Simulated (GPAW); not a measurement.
SnCl2: property calculation

- system: SnCl2
- method: PBE/real-space grid, RKS, scalar-relativistic datasets (GPAW 26.7.0)

The geometry comes from this level: PBE0-D4/def2-TZVP.

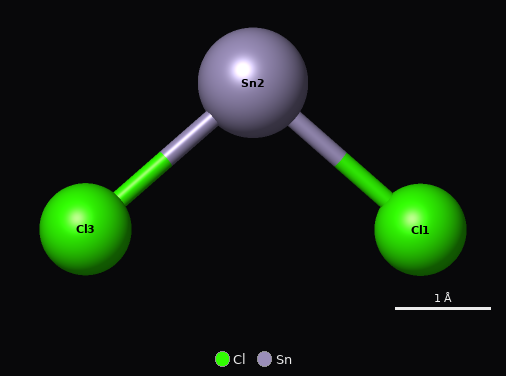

*The input geometry (ball-and-stick view, seen at a tilt; atoms are numbered from 1 in the order of the input). Sticks mark near contacts.*

Input (run.py):
```python
import numpy as np
from ase.io import read
from ase.units import Debye
from gpaw import GPAW

# Set up the molecule
mol = read("run.xyz")
mol.center(vacuum=4.5)

# GPAW settings
gpaw_calc = GPAW(mode="fd", xc="PBE", maxiter=150, h=0.18, txt="-")
mol.calc = gpaw_calc

energy = mol.get_potential_energy()
print(f"Energy                  {energy:.5f} eV")
forces = mol.get_forces()
print("Forces (eV/Ang)")
for symbol, f in zip(mol.symbols, forces):
    print(f'{symbol:2} {f[0]:9.4f} {f[1]:9.4f} {f[2]:9.4f}')
dipole = mol.get_dipole_moment() / Debye
print(f"Dipole = {np.linalg.norm(dipole):.3f} D")
homo, lumo = gpaw_calc.get_homo_lumo()
print(f"HOMO: {homo:.3f} eV")
print(f"LUMO = {lumo:.3f} eV")
print(f"Gap                     {lumo - homo:.3f} eV")
```

File run.xyz:
```
3

Cl     1.154200     1.220700     0.756000
Sn    -0.796900     0.518900    -0.376600
Cl    -0.368200    -1.804500    -0.392600
```

Machine: 1 thread of AMD EPYC (Zen 3), 189 GiB of memory available, shared host.

Run as:
```bash
OMP_NUM_THREADS=1 python run.py
```

Output:
```
__  _  _
 | _ |_)|_||  |
 |__||  | ||/\| - 26.7.0

units:  Angstrom and eV
cores:  1
OpenMP: False

Versions:
  Python: 3.12.14
  ASE:    3.29.0
  Numpy:  2.5.5
  Scipy:  1.18.1
  Libxc:  7.0.0

Input parameters:
  mode=FD(),
  h=0.18,
  maxiter=150,
  xc=XC(name='PBE')

Diagonalizing LCAO Hamiltonian
Converting LCAO to fd mode
        .--------------------------.
       /|                          |
      / |                          |
     /  |                          |
    /   |                          |
   /    |                          |
  /     |                          |
 *      |                          |
 |      |            Cl            |
 |      |                          |
 |      |       Sn                 |
 |      |       Cl                 |
 |      .--------------------------.
 |     /                          /
 |    /                          /
 |   /                          /
 |  /                          /
 | /                          /
 |/                          /
 *--------------------------*

Atoms  # Å, Bohr magnetons
|   | symbol |        x |        y |        z |    initial magnetic moments |
|---|--------|----------|----------|----------|-----------------------------|
| 0 |     Cl | 6.451100 | 7.525200 | 5.648600 | ( 0.0000,  0.0000,  0.0000) |
| 1 |     Sn | 4.500000 | 6.823400 | 4.516000 | ( 0.0000,  0.0000,  0.0000) |
| 2 |     Cl | 4.928700 | 4.500000 | 4.500000 | ( 0.0000,  0.0000,  0.0000) |

Unit cell  # Å
| periodic |         x |         y |         z |   lengths |    angles |
|----------|-----------|-----------|-----------|-----------|-----------|
|       no | 10.951100 |  0.000000 |  0.000000 | 10.951100 | 90.000000 |
|       no |  0.000000 | 12.025200 |  0.000000 | 12.025200 | 90.000000 |
|       no |  0.000000 |  0.000000 | 10.148600 | 10.148600 | 90.000000 |

Number of symmetries: 1
Symmetry operations  # r_c * U_cc + t_c -> r_c
|   | kind |            matrix            |
|---|------|------------------------------|
| 0 |  E   |  1, 0, 0,  0, 1, 0,  0, 0, 1 |

BZ-sampling:
  Number of BZ points: 1
  Number of IBZ points: 1

  Monkhorst-Pack size: [1, 1, 1]
  Monkhorst-Pack shift: [0, 0, 0]

K-points  # in reciprocal-cell coordinates
|   |                                coordinates |     weight |
|---|--------------------------------------------|------------|
| 0 | (  0.00000000,   0.00000000,   0.00000000) | 1.00000000 |

Uniform wave function grid shape: (np.int64(59), np.int64(67), np.int64(55))
Spin-components: 1 (collinear spins)
Bands:           17
Projectors:      16
Spin-degeneracy: 2
Datatype:        float64

  Storage: CPU
  Wave functions: 29_568_440 bytes (29_568_440 per core)

Parallelization:
  kpt:    1
  domain: 1
  band:   1

Density:
  Valence electrons: 28.0
  Components: 1
  Grid points: [60 68 56]
  Charge: 0.0  # |e|

Potential:
  Grid points: [60 68 56]

species:
  Cl:
    name:    Chlorine
    Z:       17.0
    valence: 7
    core:    10
    charge:  0.0  # [|e|]
    file:    Cl.PBE.gz
    compensation charges:
      type: gauss
      rc: 0.25  # [Å]
      lmax: 2
    cutoffs:
      filter: 1.40  # [Å]
      core: 1.49  # [Å]
    projectors
    | kind |    occ | energy [eV] | rcut [Å] |
    |------|--------|-------------|----------|
    |   3s |  2.000 |     -20.689 |    0.794 |
    |   3p |  5.000 |      -8.594 |    0.794 |
    |    s |        |       6.523 |    0.794 |
    |    p |        |      18.617 |    0.794 |
    |    d |        |       0.000 |    0.794 |

    Using partial waves for Cl as LCAO basis

  Sn:
    name:    Tin
    Z:       50.0
    valence: 14
    core:    36
    charge:  0.0  # [|e|]
    file:    Sn.PBE.gz
    compensation charges:
      type: gauss
      rc: 0.38  # [Å]
      lmax: 2
    cutoffs:
      filter: 2.23  # [Å]
      core: 2.35  # [Å]
    projectors
    | kind |    occ | energy [eV] | rcut [Å] |
    |------|--------|-------------|----------|
    |   5s |  2.000 |     -10.538 |    1.201 |
    |   5p |  2.000 |      -3.696 |    1.270 |
    |   4d | 10.000 |     -25.845 |    1.185 |
    |    s |        |      16.674 |    1.201 |
    |    p |        |      23.515 |    1.270 |
    |    d |        |       1.367 |    1.185 |

    Using partial waves for Sn as LCAO basis

Reference energy: -193120.592099  # eV

eigensolver:
  PPCG
  Converge bands: occupied
  niter=2

density mixing:
  MSR1-Mixer
  Pratt-step length: 0.05
  Maximum mixing coefficient: 0.75
  Old densities: 10
  SVD Regularization: 0.005
  Good broyden scale: 1.0
  Trust region scale: 1.0
  Backstep threshold: 4.0
  History deletion threshold: 6.0
  Fourier metric: weight=20.0, sigma=0.015

occupation numbers:
  # Zero width

FastPoissonSolver using
    Stencil: 6*3+1=19 point O(h^6) finite-difference Laplacian
    FFT axes: []
    FST axes: [np.int64(2), np.int64(0), np.int64(1)]

xc functional:
  name: PBE with 2 nearest neighbor stencil
interpolation: tri-quintic # 5. degree polynomial

Initialization done in: 13.422 s

convergence criteria:
- Maximum [total energy] change in last 3 cyles: 0.0005 eV / valence electron
- Maximum integral of absolute [dens]ity change: 0.0001 electrons / valence electron
- Maximum integral of absolute [eigenst]ate change: 4e-08 eV^2 / valence electron
maximum number of iterations: 150

SCF iterations
|iter     |     time |      energy | eigst |  dens |
|---------|----------|-------------|-------|-------|
|iter:   1| 00:00:17 |  -10.675606 | +0.35 |       |
|iter:   2| 00:00:23 |  -10.531426 | -0.61 | -1.15 |
|iter:   3| 00:00:28 |   -9.886381 | -0.33 | -1.20 |
|iter:   4| 00:00:33 |   -9.872466 | -1.27 | -1.64 |
|iter:   5| 00:00:38 |   -9.871984 | -1.71 | -1.97 |
|iter:   6| 00:00:44 |   -9.872357c| -2.63 | -2.61 |
|iter:   7| 00:00:50 |   -9.872379c| -3.49 | -3.25 |
|iter:   8| 00:00:55 |   -9.872385c| -4.24 | -3.66 |
|iter:   9| 00:01:00 |   -9.872387c| -4.88 | -4.21c|
|iter:  10| 00:01:06 |   -9.872387c| -5.56 | -4.60c|
|iter:  11| 00:01:13 |   -9.872387c| -6.15 | -5.09c|
|iter:  12| 00:01:19 |   -9.872387c| -6.78 | -5.42c|
|iter:  13| 00:01:25 |   -9.872387c| -7.34 | -5.64c|
|iter:  14| 00:01:28 |   -9.872387c| -7.56c| -5.93c|

Converged in 14 steps
SCF loop duration: 75.507 s (5.393 s/step)
Energy contributions relative to reference atoms: (reference = -193120.592099)

Energy contributions:
  Kinetic:          14.892327
  Coulomb:         -16.222805
  Zero:              0.289687
  External:          0.000000
  Xc:               -8.831595
  Entropy:           0.000000
  Spinorbit:         0.000000
  ----------------------------
  Free energy:      -9.872387
  Extrapolated:     -9.872387

dipole moment: (-0.507384, 0.342060, -0.240460)  # |e|*Ang

Fermi level: -5.363
Eigenvalues  # (at kpt = [0.000, 0.000, 0.000])
| band index |      eig [eV] | occ [0-2] |
|------------|---------------|-----------|
|          0 |       -26.964 |     2.000 |
|        ... |               |           |
|          6 |       -19.776 |     2.000 |
|          7 |       -12.138 |     2.000 |
|          8 |        -9.055 |     2.000 |
|          9 |        -8.224 |     2.000 |
|         10 |        -8.189 |     2.000 |
|         11 |        -7.718 |     2.000 |
|         12 |        -7.412 |     2.000 |
|         13 |        -6.950 |     2.000 |
|         14 |        -3.776 |     0.000 |
|         15 |        -1.552 |     0.000 |
|         16 |        -1.443 |     0.000 |

Gap: 3.175 eV
Transition (v -> c):
  (s=0, k=0, n=13, [0.00, 0.00, 0.00]) -> (s=0, k=0, n=14, [0.00, 0.00, 0.00])
No difference between direct/indirect transitions
vacuum-level: 0.000  # V
Energy                  -9.87239 eV

Forces  # eV/Ang
|        x |        y |        z |
|----------|----------|----------|
|  0.29171 |  0.10882 |  0.17642 |  # Cl   0
| -0.37473 |  0.22360 | -0.15231 |  # Sn   1
|  0.05631 | -0.37153 |  0.00018 |  # Cl   2

Force computation time: 0.306  # s
Forces (eV/Ang)
Cl    0.2917    0.1088    0.1764
Sn   -0.3747    0.2236   -0.1523
Cl    0.0563   -0.3715    0.0002
Dipole = 3.158 D
HOMO: -6.950 eV
LUMO = -3.776 eV
Gap                     3.175 eV
```

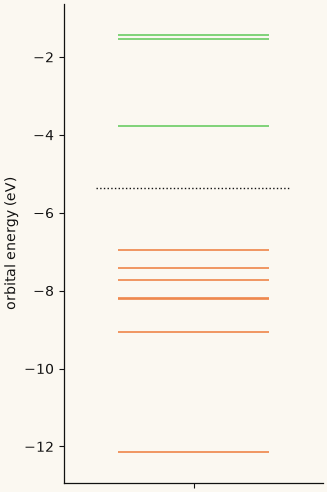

*Orbital energies near the frontier; the dotted line parts filled from empty levels, and levels within 0.02 eV of each other stand side by side.*

Highest filled −6.95 eV, lowest empty −3.78 eV, 3.17 eV apart.

Results in brief:

```csv
quantity,value
outcome,converged
energy relative to the program's reference atoms,−9.8724 eV
largest force,0.462 eV/Å
HOMO,−6.95 eV
LUMO,−3.78 eV
dipole moment,3.16 D
wall time,91 s
peak memory,0.62 GiB
```
